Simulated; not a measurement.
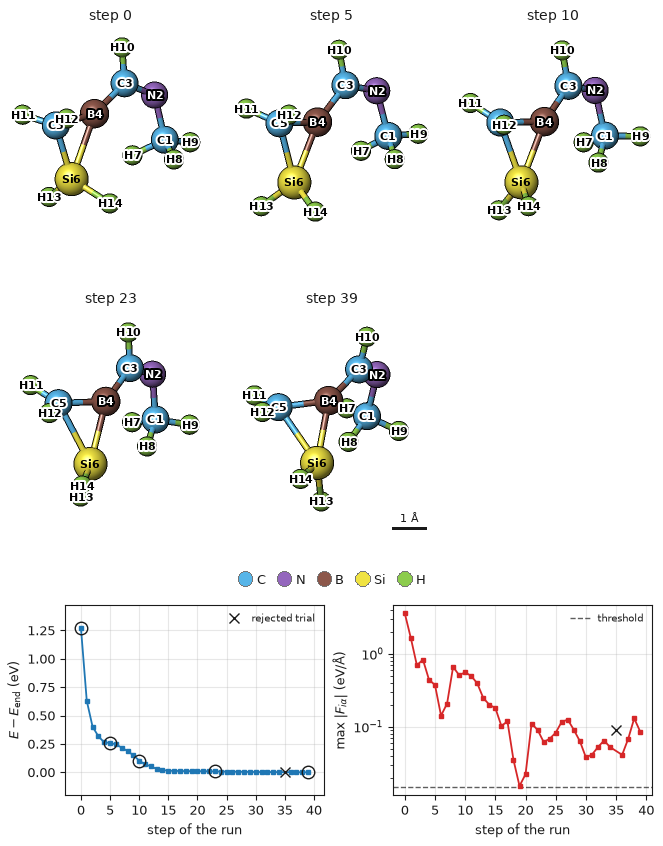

Frames of a relaxation of C$_{3}$H$_{8}$BNSi, marked on the history of the run. The picture is a ball-and-stick view, seen from a free direction.

The run was meant to prepare an end point of a later path (torsion) calculation, from a guessed geometry; whether the relaxed structure still is that end point isn't judged here.

The calculation used an electronic-structure code, RKS revPBE-D4/6-31G*. Set-up: no spin polarisation; force threshold 0.015 eV/Å; at most 40 steps.

**What happens along the run?**

The relaxation stopped without meeting its thresholds, so the last structure isn't shown to be converged. It used up its limit of 40 steps. The atom that moves furthest after the best rigid fit is H13 (1.80 Å). By element the largest moves are H 1.80 Å, Si 0.85 Å, C 0.66 Å, B 0.55 Å, N 0.11 Å. Some distances before and after: C5–Si6 1.776 → 2.044 Å, B4–Si6 2.109 → 1.949 Å, C1–H9 1.047 → 1.107 Å, B4–C5 1.573 → 1.514 Å. Among the angles between lasting bonds that change: Si6–C5–H12 113.8° → 90.5°, Si6–C5–H11 114.6° → 136.9°, C3–B4–C5 156.3° → 135.4°. Among other motions, torsion angles change about C1–N2 by about 50°. After 38 accepted moves (39 points after the start) the energy has fallen by 1.273 eV. Largest force component: 3.6 eV/Å at the start, 0.085 eV/Å at the end. The line search rejected the trial step at point 35 of the run, counted from 0. From step 0 to 5: H14 moves most (0.65 Å), energy −1.014 eV. From step 5 to 10: H8 moves most (0.56 Å), energy −0.155 eV. From step 10 to 23: H13 moves most (0.69 Å), energy −0.096 eV. From step 23 to 39: H13 moves most (0.73 Å), energy −0.008 eV.

Run time: the revPBE-D4/6-31G* relaxation behind this (14 atoms in its input) lasted 1.8 min of wall time on 2 threads of Arm Neoverse V1, with a peak memory of 0.14 GiB. Launch command: `dft run input.yaml --threads 2 --pin off --max-ram 3072MiB --backend cpu --events-out ev --progress --plain --runs-dir out`. The host was shared with other jobs. The program was a development build.
